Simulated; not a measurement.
A series of calculations on MgBH2I

## 1. Relaxation

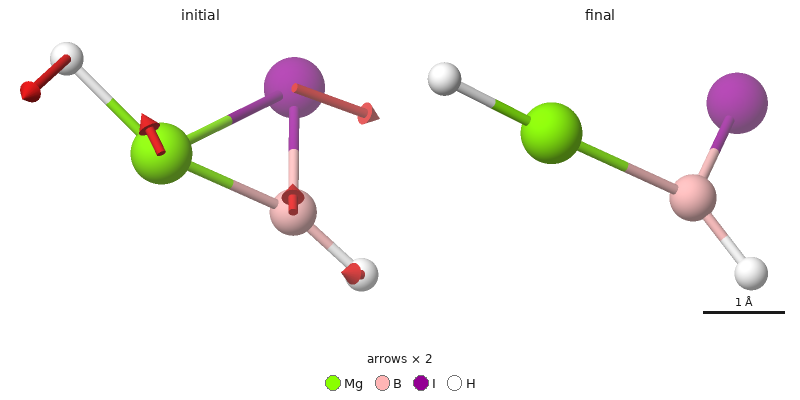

The structure of MgBH₂I before (left) and after (right) a relaxation, at one scale. The red arrows give the displacements, 2 times their true length.

Style: ball-and-stick. Shown from a free direction.

Theory: RKS PBE0-D4/def2-TZVP. Set-up: force threshold 0.005 eV/Å; at most 200 steps.

Question: Summarise the run.

Answer: The energy falls by 22.0 kJ/mol in 8 geometry steps. Largest force component: 0.74 eV/Å at the start, 0.0038 eV/Å at the end. The largest move after the best rigid fit is that of the I atom, 0.69 Å. Largest moves by element: I 0.69 Å, H 0.66 Å, Mg 0.30 Å, B 0.25 Å. Near-neighbour distances that change, for instance: I–Mg 3.179 → 3.707 Å, B–Mg 2.111 → 2.263 Å, H–Mg 1.680 → 1.707 Å, B–H 1.176 → 1.197 Å. Bond angles that change, for instance: B–Mg–H 147.4° → 177.0°, Mg–B–I 96.6° → 114.4°, Mg–B–H 152.8° → 135.7°.

## 2. Relaxation

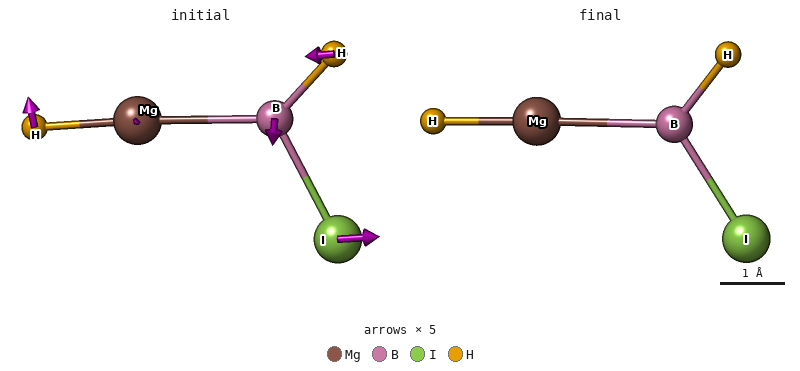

The structure of MgBH2I before (left) and after (right) a constrained relaxation, at one scale. The purple arrows give the displacements, magnified 5 times.

Style: ball-and-stick. Shown at a tilt.

Computed with an electronic-structure code, RKS PBE0-D4/def2-TZVP. Settings: held fixed: the distance between atoms 2 (B) and 5 (H), counting from 1; force threshold 0.005 eV/Å; at most 200 steps.

Describe what moved and what it gained.

Answer. Over 4 accepted moves (5 points after the start) the energy falls by 0.67 kJ/mol. Largest force component: 0.066 eV/Å at the start, 0.0023 eV/Å at the end. The line search rejected the trial step at point 2 of the run, counted from 0. The largest move after the best rigid fit is that of the I atom, 0.14 Å. Largest moves by element: I 0.14 Å, H 0.10 Å, B 0.09 Å, Mg 0.02 Å. Some distances before and after: B–I 2.146 → 2.131 Å. Among the angles between lasting bonds that change: Mg–B–I 114.4° → 121.2°, Mg–B–H 135.7° → 129.3°.

## 3. Scan

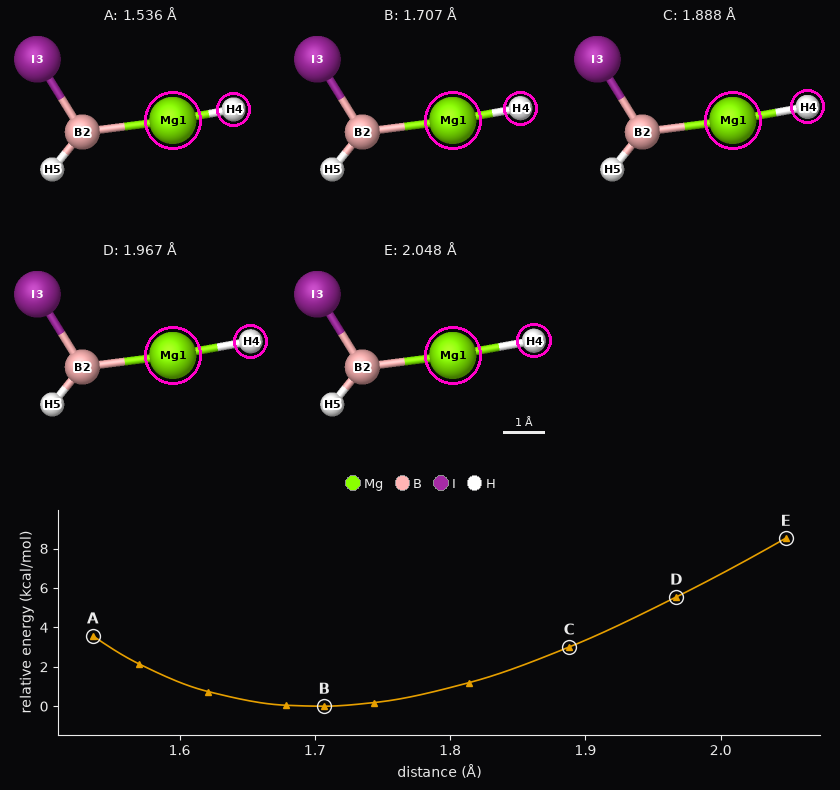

A scan of MgBH$_{2}$I: the Mg1–H4 distance is varied, with the rest of the molecule carried along rigidly. The lettered frames are marked on the plot. A ball-and-stick model, seen face on. The ringed atoms are those of the scanned coordinate.

Single-point energies from the program with B3LYP-D4 in the def2-TZVPP basis, on geometries moved rigidly from the minimum at PBE0-D4/def2-TZVP. Elements past krypton carry the basis set's effective core potentials. Energies are counted from the PBE0-D4/def2-TZVP minimum geometry at the same level.

### Describe the profile.

Of the computed points the lowest is at the distance 1.707 Å, 0.0 kcal/mol. The curvature at the lowest point is about 9.2 eV/Å² (1.5 mdyn/Å). The well is steeper on the short side, as for any bond.

## 4. Scan

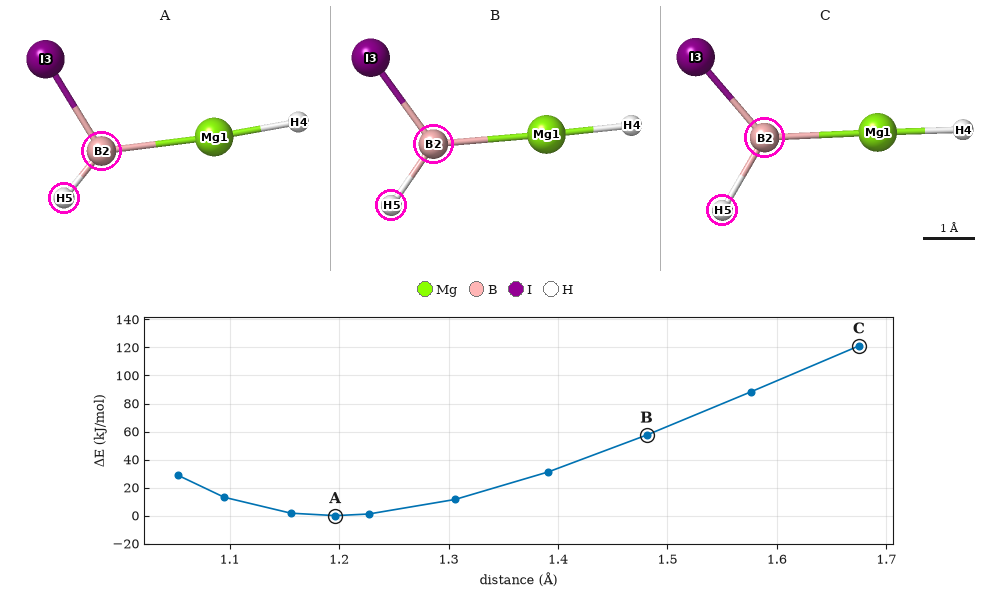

MgBH₂I: the B2–H5 distance is varied, with all other coordinates relaxed. The lettered frames are marked on the plot. Style: ball-and-stick. Shown face on. The ringed atoms are those of the scanned coordinate.

Single-point energies from the program with CCSD(T) in the def2-TZVPP basis, on geometries relaxed under the constraint at PBE0-D4/def2-TZVP. Coupled cluster with a frozen core. Elements past krypton carry the basis set's effective core potentials. Energies are counted from the PBE0-D4/def2-TZVP minimum geometry at the same level.

> Describe the profile.

The lowest computed point lies at the distance 1.197 Å (0.0 kJ/mol). The end points stand at 28.7 kJ/mol (1.053 Å) and 121.1 kJ/mol (1.675 Å). The curvature at the lowest point is about 23 eV/Å² (3.7 mdyn/Å). The well is steeper on the short side, as for any bond.

The computed points:

| distance (Å) | ΔE (kJ/mol) |
| --- | --- |
| 1.053 | 28.7 |
| 1.095 | 13.1 |
| 1.156 | 1.7 |
| 1.197 | 0.0 |
| 1.227 | 1.1 |
| 1.306 | 11.5 |
| 1.391 | 31.1 |
| 1.481 | 57.5 |
| 1.576 | 88.3 |
| 1.675 | 121.1 |

Time and hardware: 22 timed runs behind this (inputs of 5 atoms) needed 2.9 to 63 s of wall time each (median 33 s), on 2 threads (processor not recorded). The program was a development build.
